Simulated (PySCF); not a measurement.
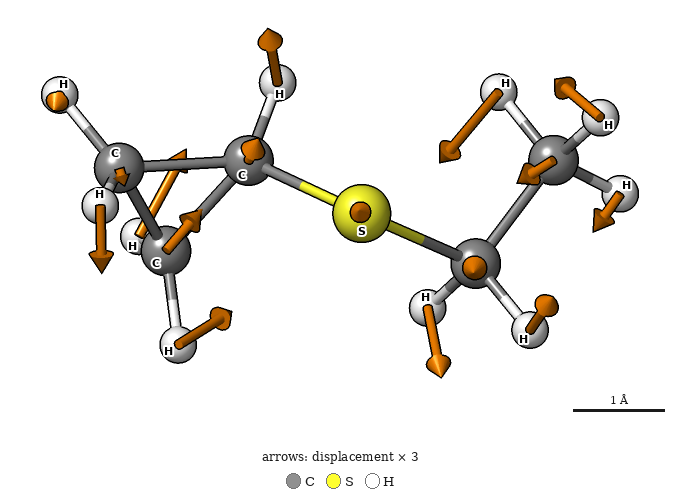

A relaxation of C5H10S. The starting structure is drawn; orange arrows show the displacements, magnified 3 times. The two geometries are superimposed by the best rigid fit.

A ball-and-stick model, seen at a tilt.

The start comes from GFN2-xTB.

Theory: PySCF, PBE0-D3(BJ)/def2-SVP geometry optimisation, gas phase. 

**Atoms of which element are displaced furthest, and by how much?**

Hydrogen: up to 0.42 Å, against 0.23 Å for carbon.

**Describe the change and its energy.**

The energy falls by 1.59 kcal/mol in 6 geometry steps. The largest force component goes from 0.68 to 0.0064 eV/Å. The atom that moves furthest after the best rigid fit is an H atom (0.42 Å). By element the largest moves are H 0.42 Å, C 0.23 Å, S 0.10 Å. Among the contacts that change: C–H 1.079 → 1.093 Å, C–S 1.797 → 1.782 Å, C–S 1.830 → 1.816 Å. Bond angles that change, for instance: S–C–H 112.8° → 115.4°, H–C–H 109.3° → 106.9°, C–C–H 119.2° → 116.9°.

Run time: the PBE0-D3(BJ)/def2-SVP geometry optimisation behind this (16 atoms in its input) needed 2.2 min of wall time on one thread (processor not recorded).
